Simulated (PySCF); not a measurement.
EPR calculation of CH₄ClPSi

CH₄ClPSi, multiplicity 3, computed with UKS BHandHLYP, IGLO-III on C Cl P Si, pcH-1 on H, non-relativistic, mean-field spin-orbit, GIAO (PySCF 2.14.0).

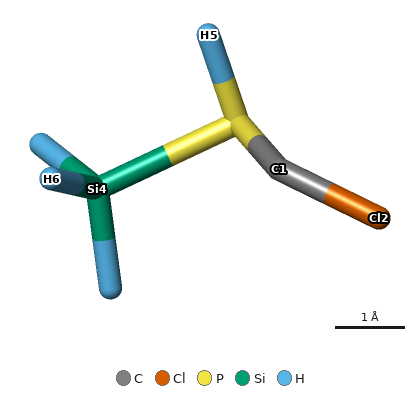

Fig. 1: The structure (stick view, seen at a tilt; atoms are numbered from 1 in the order of the input).

Input file
```
{"job": {"kind": "epr", "xc": "BHandHLYP"}, "charge": 0, "multiplicity": 3}
C      1.899480    -0.206586     0.309250
Cl     3.268111    -1.138136     0.064987
P      0.899954     0.710113    -0.840680
Si    -1.129357     0.007770    -0.086423
H      0.874454     1.974575    -0.167475
H     -1.239627     0.090637     1.398968
H     -1.296970    -1.404137    -0.535966
H     -2.171702     0.871070    -0.720690
```

The first line tells a small driver script what to run in PySCF; the rest is the geometry in Å.

Launch command:
```bash
OMP_NUM_THREADS=1 python <driver script> task.json out
```

The program's output
```
UKS, coarse grid
  cycle   1  E = -1131.40209989  |g| = 2.17e-01
  cycle   2  E = -1131.42579342  |g| = 1.40e-01
  cycle   3  E = -1131.43554551  |g| = 6.48e-02
  cycle   4  E = -1131.43843152  |g| = 1.94e-02
  cycle   5  E = -1131.43905613  |g| = 9.21e-03
  cycle   6  E = -1131.43917293  |g| = 3.20e-03
  cycle   7  E = -1131.43919665  |g| = 1.31e-03
  cycle   8  E = -1131.43919942  |g| = 4.16e-04
UKS, final grid
  cycle   1  E = -1131.43918810  |g| = 2.56e-04
  cycle   2  E = -1131.43918822  |g| = 1.78e-04
  cycle   3  E = -1131.43918826  |g| = 1.04e-04
  cycle   4  E = -1131.43918829  |g| = 5.26e-05
  cycle   5  E = -1131.43918830  |g| = 8.17e-06
E = -1131.43918830 Eh   <S^2> = 2.0185 (exact 2.0000)
g shifts (ppm)      1          2          3
  rmc          -178       -178       -178
  gc             31          5         25
  oz_so        -336       2570       3095
  total        -483       2397       2941
hyperfine (MHz)  atom isotope    a_iso     a_fc   dipolar eigenvalues
    0   13C     281.23     281.05    -69.56     20.69     48.88
    1  35Cl      20.15      20.31    -28.88     13.73     15.15
    2   31P     -78.72     -78.55    -45.26    -37.85     83.11
    3  29Si     -43.56     -43.62     -6.62      3.07      3.55
    4    1H      60.41      60.41     -4.18     -1.66      5.84
    5    1H      -0.33      -0.33     -2.11     -1.51      3.62
    6    1H      -2.05      -2.06     -1.87     -1.27      3.14
    7    1H       9.00       9.01     -1.24     -0.81      2.05
zero-field splitting (cm-1)  D = 1.3807  E = 0.0508  (spin-spin 0.5369, spin-orbit 0.8858)
```

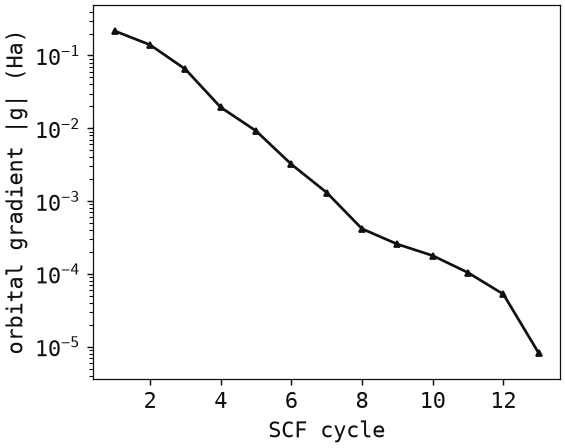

Fig. 2: Convergence of the self-consistent field: orbital gradient |g| against the SCF cycle. All cycles printed in the log are drawn one after another.

Key numbers

| quantity | value |
| --- | --- |
| outcome | converged |
| total energy | −1131.439188 hartree |
| ⟨S²⟩ | 2.018 |
| isotropic g | 2.0039 |
| hardware | 1 CPU thread, shared host |
| wall time | 50 s |
| peak memory | 0.65 GiB |

Hardware: one thread of Arm Neoverse V2. The machine was shared with other jobs.
